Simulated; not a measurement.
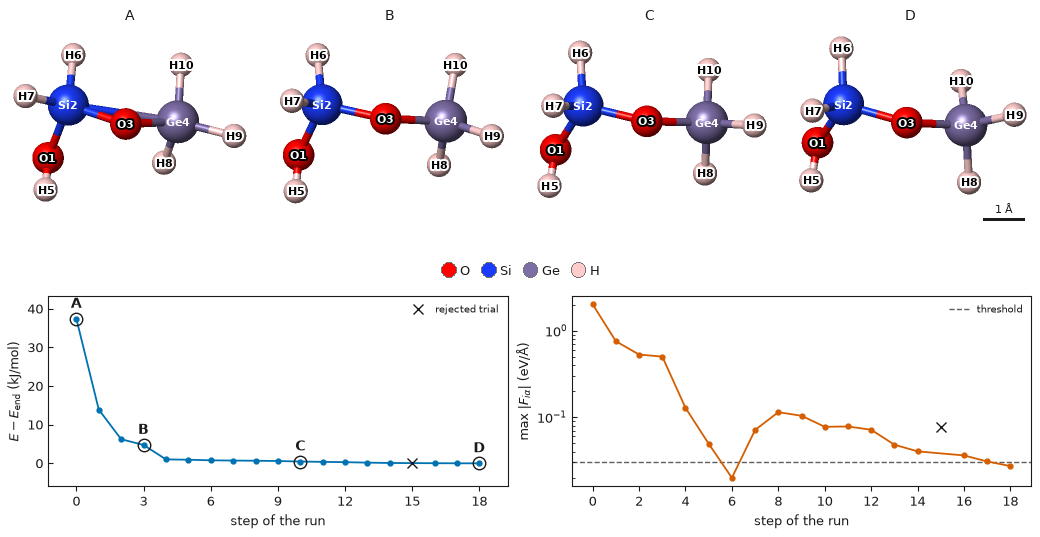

Frames of a relaxation of GeSiH6O2 (coarse preliminary run), marked on the history of the run. The picture is a ball-and-stick view, seen at a tilt.

The start comes from a force field.

Method: RKS PBE-D4/def2-SVP.

Input file:
```yaml
crystal:
  periodic: [false, false, false]
  atoms:
    - {symbol: O, position_ang: [-1.448200, 0.921800, -1.034600]}
    - {symbol: Si, position_ang: [-0.091600, 1.265200, -0.002000]}
    - {symbol: O, position_ang: [-0.019600, 0.052400, 1.158900]}
    - {symbol: Ge, position_ang: [0.569100, -1.422400, 0.319400]}
    - {symbol: H, position_ang: [-2.221300, 0.850900, -0.446600]}
    - {symbol: H, position_ang: [1.132900, 1.396800, -0.791400]}
    - {symbol: H, position_ang: [-0.328100, 2.574800, 0.649600]}
    - {symbol: H, position_ang: [-0.446800, -1.823400, -0.768000]}
    - {symbol: H, position_ang: [0.746500, -2.611700, 1.317700]}
    - {symbol: H, position_ang: [1.932200, -1.143700, -0.339700]}
basis:
  gaussian: {orbitals: def2-SVP}
hamiltonian: {xc: pbe, dispersion: d4}
relax: {f_tol: 0.03, max_steps: 200}
```

Command:
```bash
dft run in.yaml --threads 4 --pin off --events-out ev --progress --plain --max-ram 10444MiB
```

Q: Describe the path.

A: Over 17 accepted moves (18 points after the start) the energy falls by 37.4 kJ/mol. The largest force component goes from 2 to 0.027 eV/Å. The line search rejected the trial step at point 15 of the run, counted from 0. The forces were under the threshold at step 6 (counted from 0), but the run went on from there. H8 moves most after the best rigid fit: 0.88 Å. Largest moves by element: H 0.88 Å, O 0.47 Å, Ge 0.23 Å, Si 0.16 Å. Among the contacts that change: Si2–Ge4 2.786 → 3.144 Å, O1–Si2 1.739 → 1.680 Å, Si2–H6 1.463 → 1.500 Å, Si2–H7 1.482 → 1.503 Å. Bond angles that change, for instance: Si2–O3–Ge4 106.5° → 129.4°, Si2–O1–H5 106.0° → 114.9°, O1–Si2–H6 110.5° → 103.8°. Among other motions, torsion angles change about O3–Ge4 by about 25°. From step 0 to 3: H6 moves most (0.39 Å), energy −32.6 kJ/mol. From step 3 to 10: H8 moves most (0.31 Å), energy −4.29 kJ/mol. From step 10 to 18: H10 moves most (0.39 Å), energy −0.47 kJ/mol.

```tsv
step	E − E(0), kJ/mol	largest force component, eV/Å	note
0	0.00	2.0136	
1	-23.47	0.7547	
2	-31.15	0.5299	
3	-32.63	0.5016	
4	-36.36	0.1281	
5	-36.45	0.0492	
6	-36.61	0.0199	
7	-36.67	0.0711	
8	-36.71	0.1142	
9	-36.78	0.1038	
10	-36.92	0.0774	
11	-37.01	0.0780	
12	-37.09	0.0715	
13	-37.20	0.0480	
14	-37.30	0.0402	
15	-37.29	0.0778	rejected
16	-37.35	0.0361	
17	-37.38	0.0307	
18	-37.39	0.0272
```

Timing: a run of the calculation behind this (10 atoms in its input) took 19 s of wall time on 4 threads of Arm Neoverse V2. The host was shared with other jobs. The program was a development build.
